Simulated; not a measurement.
## Geometry relaxation of C₃H₈In

- system: C₃H₈In, multiplicity 2
- method: B3LYP/def2-SVP, UKS, core potentials def2-SVP

Figures and captions count atoms from 1; the log counts them from 0 in places.

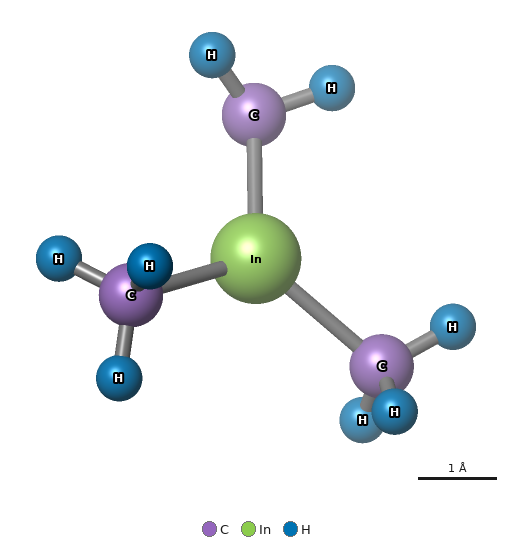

Figure 1. The input geometry (ball-and-stick view, seen at a tilt). Sticks mark near contacts. Bond lengths as drawn: C–H 1.09 Å and C–In 2.16 Å.

**Input**
```yaml
crystal:
  periodic: [false, false, false]
  atoms:
    - {symbol: C, position_ang: [-0.506200, 1.897900, -0.902800]}
    - {symbol: In, position_ang: [0.007900, -0.003300, -0.006900]}
    - {symbol: C, position_ang: [1.475300, -0.088600, 1.581000]}
    - {symbol: C, position_ang: [-0.956600, -1.818200, -0.683200]}
    - {symbol: H, position_ang: [0.329400, 2.598000, -0.853700]}
    - {symbol: H, position_ang: [-0.811500, 1.777000, -1.943300]}
    - {symbol: H, position_ang: [1.276400, -0.918200, 2.261200]}
    - {symbol: H, position_ang: [1.500700, 0.842500, 2.149300]}
    - {symbol: H, position_ang: [2.467200, -0.242700, 1.146600]}
    - {symbol: H, position_ang: [-1.254700, -1.743900, -1.730100]}
    - {symbol: H, position_ang: [-1.858700, -1.990800, -0.089300]}
    - {symbol: H, position_ang: [-0.304000, -2.683700, -0.557100]}
basis:
  gaussian: {orbitals: def2-SVP}
total_charge: 0
magnetization: {spin_polarized: true, initial_magnetization: 1}
hamiltonian: {xc: {name: B3LYP}}
relax: {}
```

Run as:
```bash
dft run input.yaml --threads 1 --pin off --max-ram 3480MiB --events-out events.jsonl --progress --plain --runs-dir runs
```

**What the program printed**
```
The last accepted step is kept in runs//last_step.txt (removed where the run ends without a failure and the disk answers)
Functional definition: B3LYP
  name "B3LYP"
  parameter a0 = 0.2
  parameter ax = 0.72
  parameter ac = 0.81
  exchange = (1 - a0 - ax)*slater_x + ax*b88_x + a0*exact_x
  correlation = (1 - ac)*vwn_rpa_c + ac*lyp_c
1296 factors; integrals over basis functions are off by at most 3.2e-4 eV
mean field evaluation 1: about -8398.2315 eV, gradient 5.2e1 eV
mean field evaluation 2: about -8389.5415 eV, gradient 6.2e1 eV
mean field evaluation 4: about -8412.2576 eV, gradient 1.3e0 eV
mean field evaluation 8: about -8412.2825 eV, gradient 5.4e-2 eV
mean field evaluation 16: about -8412.2826 eV, gradient 8.8e-5 eV
mean field -8412.28257048 eV, -309.1456824152 hartree, gradient 2.8e-5 eV, S^2 0.754068; 0 other end points of the search recorded, 0 dependent functions left out
the calculation of the forces begins
reference -8412.28284460 eV, -309.1456924890 hartree; 24, 23 occupied and 84, 85 virtual orbitals, 1296 factors
relax step   1: F+E_penalty+E_count = -8412.28257048 eV  Δ(F+E_penalty+E_count) = +0.000e0 eV  max|allowed force component| = 8.809e-1 eV/Å  Δτ_max = 0.0000 Å  (31 SCF iters, accepted)
these checks for a lower state are left out or cut short: starts, cluster_reference, orbital_swaps, neighbouring_geometries, increment
1296 factors; integrals over basis functions are off by at most 3.6e-4 eV
mean field -8412.47558670 eV, -309.1527756305 hartree, gradient 2.1e-5 eV, S^2 0.754233; 0 other end points of the search recorded, 0 dependent functions left out
the calculation of the forces begins
reference -8412.47586362 eV, -309.1527858071 hartree; 24, 23 occupied and 84, 85 virtual orbitals, 1296 factors
relax step   2: F+E_penalty+E_count = -8412.47558670 eV  Δ(F+E_penalty+E_count) = -1.930e-1 eV  max|allowed force component| = 1.500e0 eV/Å  Δτ_max = 0.1948 Å  (32 SCF iters, accepted)
these checks for a lower state are left out or cut short: starts, cluster_reference, orbital_swaps, neighbouring_geometries, increment
1296 factors; integrals over basis functions are off by at most 3.5e-4 eV
mean field evaluation 32: about -8412.5838 eV, gradient 3.2e-3 eV
mean field -8412.58379991 eV, -309.1567523927 hartree, gradient 1.0e-5 eV, S^2 0.754043; 0 other end points of the search recorded, 0 dependent functions left out
the calculation of the forces begins
reference -8412.58407988 eV, -309.1567626814 hartree; 24, 23 occupied and 84, 85 virtual orbitals, 1296 factors
relax step   3: F+E_penalty+E_count = -8412.58379991 eV  Δ(F+E_penalty+E_count) = -1.082e-1 eV  max|allowed force component| = 7.501e-1 eV/Å  Δτ_max = 0.0996 Å  (32 SCF iters, accepted)
these checks for a lower state are left out or cut short: starts, cluster_reference, orbital_swaps, neighbouring_geometries, increment
1296 factors; integrals over basis functions are off by at most 3.4e-4 eV
mean field -8412.59919533 eV, -309.1573181639 hartree, gradient 1.3e-5 eV, S^2 0.753939; 0 other end points of the search recorded, 0 dependent functions left out
the calculation of the forces begins
reference -8412.59947616 eV, -309.1573284841 hartree; 24, 23 occupied and 84, 85 virtual orbitals, 1296 factors
relax step   4: F+E_penalty+E_count = -8412.59919533 eV  Δ(F+E_penalty+E_count) = -1.540e-2 eV  max|allowed force component| = 3.390e-1 eV/Å  Δτ_max = 0.0708 Å  (32 SCF iters, accepted)
these checks for a lower state are left out or cut short: starts, cluster_reference, orbital_swaps, neighbouring_geometries, increment
1296 factors; integrals over basis functions are off by at most 3.4e-4 eV
mean field -8412.60727906 eV, -309.1576152353 hartree, gradient 5.3e-5 eV, S^2 0.753896; 0 other end points of the search recorded, 0 dependent functions left out
the calculation of the forces begins
reference -8412.60755931 eV, -309.1576255346 hartree; 24, 23 occupied and 84, 85 virtual orbitals, 1296 factors
relax step   5: F+E_penalty+E_count = -8412.60727906 eV  Δ(F+E_penalty+E_count) = -8.084e-3 eV  max|allowed force component| = 2.604e-2 eV/Å  Δτ_max = 0.0405 Å  (29 SCF iters, accepted)
these checks for a lower state are left out or cut short: starts, cluster_reference, orbital_swaps, neighbouring_geometries, increment
1296 factors; integrals over basis functions are off by at most 3.5e-4 eV
mean field -8412.60759034 eV, -309.1576266749 hartree, gradient 2.1e-5 eV, S^2 0.753891; 0 other end points of the search recorded, 0 dependent functions left out
the calculation of the forces begins
reference -8412.60787066 eV, -309.1576369762 hartree; 24, 23 occupied and 84, 85 virtual orbitals, 1296 factors
relax step   6: F+E_penalty+E_count = -8412.60759034 eV  Δ(F+E_penalty+E_count) = -3.113e-4 eV  max|allowed force component| = 6.094e-3 eV/Å  Δτ_max = 0.0135 Å  (27 SCF iters, accepted)
1296 factors; integrals over basis functions are off by at most 3.5e-4 eV
mean field evaluation 64: about -8412.6076 eV, gradient 7.2e-3 eV
```

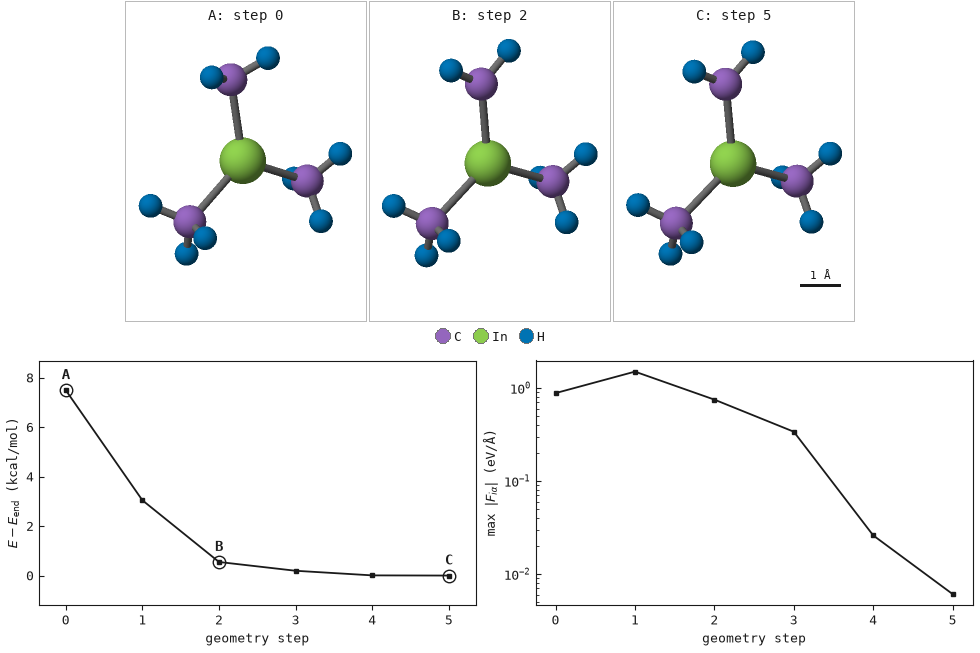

Figure 2. Frames of the relaxation (ball-and-stick view, seen at a tilt) above the curves, on which the letters mark them (the first geometry is step 0 here and step 1 in the log).

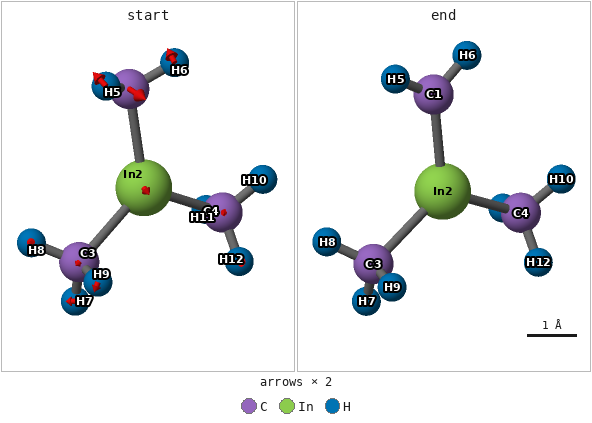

Figure 3. Before (left) and after (right) the relaxation, at one scale (ball-and-stick view, seen at a tilt). The red arrows give the displacements, magnified 2 times. The atom that moves furthest after the best rigid fit is C1 (0.29 Å). Largest moves by element: C 0.29 Å, H 0.22 Å, In 0.11 Å. Among the contacts that change: In2–C3 2.164 → 2.192 Å, C1–H5 1.091 → 1.099 Å, C1–In2 2.164 → 2.160 Å. Among the angles that change: In2–C1–H5 111.3° → 123.6°, H5–C1–H6 109.2° → 112.9°, C3–In2–C4 119.9° → 123.0°. The energy falls by 7.50 kcal/mol in 5 geometry steps. Largest force component: 0.88 eV/Å at the start, 0.0061 eV/Å at the end. (Atoms are counted from 1 in the order of the input.)

```
mean field -8412.60759034 eV, -309.1576266749 hartree, gradient 2.1e-5 eV, S^2 0.753891; 1 other end points of the search recorded, 0 dependent functions left out
the calculation of the forces begins
reference -8412.60787066 eV, -309.1576369762 hartree; 24, 23 occupied and 84, 85 virtual orbitals, 1296 factors
Total energy: -8412.60787066 eV, -309.1576369762 hartree
Atom 0 at    -0.283562     1.795468    -1.061437 Å, force     0.001727    -0.001424     0.003826 eV/Å
Atom 1 at     0.085139    -0.069487    -0.036762 Å, force     0.002696    -0.004241    -0.001880 eV/Å
Atom 2 at     1.518559    -0.084791     1.621472 Å, force     0.001036     0.002596    -0.000856 eV/Å
Atom 3 at    -0.984006    -1.861072    -0.709213 Å, force     0.004079     0.001589    -0.000083 eV/Å
Atom 4 at     0.187480     2.747596    -0.779797 Å, force    -0.001246     0.001498    -0.000734 eV/Å
Atom 5 at    -0.961769     1.892279    -1.920650 Å, force    -0.001803     0.002477    -0.002797 eV/Å
Atom 6 at     1.267960    -0.867008     2.353479 Å, force     0.001631     0.001565     0.003020 eV/Å
Atom 7 at     1.548250     0.891174     2.128882 Å, force    -0.006094    -0.002194    -0.003024 eV/Å
Atom 8 at     2.525955    -0.295856     1.226428 Å, force    -0.001393    -0.003389    -0.001181 eV/Å
Atom 9 at    -1.275996    -1.775776    -1.766504 Å, force    -0.000301     0.005121     0.001202 eV/Å
Atom 10 at    -1.899215    -1.986360    -0.107549 Å, force     0.002123     0.000039     0.001071 eV/Å
Atom 11 at    -0.363593    -2.760166    -0.576649 Å, force    -0.002456    -0.003638     0.001436 eV/Å
Dipole moment:     0.001305    -0.006564     0.004456 e Å
```

**Trajectory as extended XYZ (Å, eV, eV/Å), 6 frames, from step=1 to step=6**
```
12
Properties=species:S:1:pos:R:3:forces:R:3 step=1 energy=-8412.28257
C    -0.5062    1.8979   -0.9028    0.8809  -0.8573  -0.2766
In    0.0079   -0.0033   -0.0069   -0.3642   0.0656   0.3324
C     1.4753   -0.0886    1.5810    0.0989   0.0901  -0.0149
C    -0.9566   -1.8182   -0.6832   -0.0099  -0.0213  -0.0996
H     0.3294    2.5980   -0.8537   -0.0738   0.6991   0.2034
H    -0.8115    1.7770   -1.9433   -0.5855   0.3288  -0.2920
H     1.2764   -0.9182    2.2612   -0.0878  -0.2590   0.1853
H     1.5007    0.8425    2.1493    0.0062   0.2705   0.1729
H     2.4672   -0.2427    1.1466    0.2896  -0.0523  -0.1063
H    -1.2547   -1.7439   -1.7301   -0.0996  -0.0077  -0.3130
H    -1.8587   -1.9908   -0.0893   -0.2582  -0.0145   0.1819
H    -0.3040   -2.6837   -0.5571    0.2033  -0.2420   0.0264
12
Properties=species:S:1:pos:R:3:forces:R:3 step=2 energy=-8412.47559
C    -0.3594    1.7965   -0.9811    0.3127   1.4996  -1.4386
In   -0.0053   -0.0579    0.0488    0.1517   0.1374  -0.2645
C     1.5015   -0.0899    1.6111   -0.0859  -0.0326   0.1262
C    -0.9750   -1.8519   -0.6942   -0.1252  -0.0070   0.1152
H     0.2721    2.7446   -0.8589   -0.7107  -1.0884   0.1731
H    -0.9035    1.8972   -1.9838    0.3783  -0.3039   1.2058
H     1.2873   -0.9246    2.2902    0.0828  -0.0389   0.1484
H     1.5173    0.8524    2.1728    0.0206   0.0580   0.0747
H     2.4943   -0.2489    1.1661    0.0576  -0.0146  -0.0599
H    -1.2695   -1.7670   -1.7475   -0.0041   0.0403  -0.0769
H    -1.8809   -2.0076   -0.0904   -0.0972  -0.1346  -0.0054
H    -0.3137   -2.7170   -0.5616    0.0194  -0.1152   0.0019
12
Properties=species:S:1:pos:R:3:forces:R:3 step=3 energy=-8412.58380
C    -0.2920    1.8002   -1.0544   -0.0816   0.7501  -0.4546
In    0.0453   -0.0615   -0.0016    0.0192  -0.0123  -0.0042
C     1.5116   -0.0940    1.6317   -0.0521   0.0285   0.0098
C    -0.9881   -1.8691   -0.6952   -0.0548   0.0649   0.0121
H     0.2103    2.7739   -0.8226   -0.2086  -0.6064   0.0197
H    -0.9588    1.9284   -1.9444    0.2993  -0.2363   0.4995
H     1.3061   -0.8888    2.3661   -0.0319   0.0249  -0.0590
H     1.5518    0.8762    2.1494    0.0087  -0.0058  -0.0045
H     2.5004   -0.2874    1.1864    0.0521   0.0014   0.0113
H    -1.2460   -1.7689   -1.7592   -0.0072  -0.0332  -0.0350
H    -1.9219   -2.0271   -0.1303    0.0287   0.0398   0.0127
H    -0.3533   -2.7559   -0.5545    0.0282  -0.0155  -0.0077
12
Properties=species:S:1:pos:R:3:forces:R:3 step=4 energy=-8412.59920
C    -0.2826    1.7986   -1.0633    0.0501  -0.3390   0.1885
In    0.0730   -0.0716   -0.0224   -0.0111   0.0942  -0.0692
C     1.5189   -0.0752    1.6261    0.0332  -0.0337  -0.0231
C    -0.9959   -1.8592   -0.7123    0.0700  -0.0260   0.0047
H     0.2141    2.7316   -0.7665   -0.0939   0.0899  -0.1415
H    -0.9711    1.8646   -1.9162    0.0478   0.1877  -0.0064
H     1.2871   -0.8681    2.3530    0.0117   0.0253   0.0163
H     1.5543    0.8975    2.1389   -0.0556   0.0009   0.0085
H     2.5234   -0.2709    1.2150   -0.0077  -0.0282  -0.0068
H    -1.2640   -1.7766   -1.7758   -0.0299   0.0465  -0.0045
H    -1.9211   -1.9895   -0.1272    0.0140  -0.0078  -0.0067
H    -0.3709   -2.7553   -0.5776   -0.0286  -0.0097   0.0401
12
Properties=species:S:1:pos:R:3:forces:R:3 step=5 energy=-8412.60728
C    -0.2858    1.8001   -1.0642   -0.0008   0.0122  -0.0082
In    0.0805   -0.0625   -0.0363    0.0114  -0.0260   0.0239
C     1.5160   -0.0898    1.6208   -0.0090   0.0021  -0.0112
C    -0.9816   -1.8593   -0.7036    0.0058   0.0061  -0.0012
H     0.1866    2.7528   -0.7872    0.0031  -0.0007   0.0080
H    -0.9623    1.8960   -1.9250   -0.0035  -0.0061   0.0004
H     1.2707   -0.8772    2.3490   -0.0108   0.0012  -0.0055
H     1.5447    0.8827    2.1341    0.0115   0.0063   0.0035
H     2.5212   -0.2982    1.2188    0.0072   0.0094   0.0053
H    -1.2657   -1.7755   -1.7627   -0.0134  -0.0103  -0.0129
H    -1.8999   -1.9871   -0.1075   -0.0047   0.0077   0.0013
H    -0.3592   -2.7560   -0.5646    0.0032  -0.0020  -0.0034
12
Properties=species:S:1:pos:R:3:forces:R:3 step=6 energy=-8412.60759
C    -0.2836    1.7955   -1.0614    0.0017  -0.0014   0.0038
In    0.0851   -0.0695   -0.0368    0.0027  -0.0042  -0.0019
C     1.5186   -0.0848    1.6215    0.0010   0.0026  -0.0009
C    -0.9840   -1.8611   -0.7092    0.0041   0.0016  -0.0001
H     0.1875    2.7476   -0.7798   -0.0012   0.0015  -0.0007
H    -0.9618    1.8923   -1.9206   -0.0018   0.0025  -0.0028
H     1.2680   -0.8670    2.3535    0.0016   0.0016   0.0030
H     1.5482    0.8912    2.1289   -0.0061  -0.0022  -0.0030
H     2.5260   -0.2959    1.2264   -0.0014  -0.0034  -0.0012
H    -1.2760   -1.7758   -1.7665   -0.0003   0.0051   0.0012
H    -1.8992   -1.9864   -0.1075    0.0021   0.0000   0.0011
H    -0.3636   -2.7602   -0.5766   -0.0025  -0.0036   0.0014
```

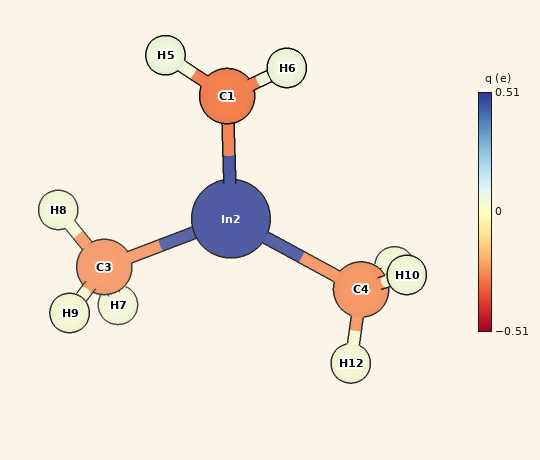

Figure 4. Mulliken charges, as the colour of each atom (ball-and-stick view, seen at a tilt; atoms are numbered from 1 in the order of the input). By element: C −0.28 to −0.26, In +0.49 and H +0.03 to +0.05 e.

**Key numbers**

- outcome: converged
- total energy: −309.157637 hartree
- basis functions: 108
- largest force: 0.007 eV/Å
- ⟨S²⟩: 0.754
- SCF solution under orbital rotations: stable
- dipole moment: 0.04 D
- hardware: 1 thread of Arm Neoverse V2, 112 GiB of memory available, shared host
- wall time: 64 s
- peak memory: 0.34 GiB
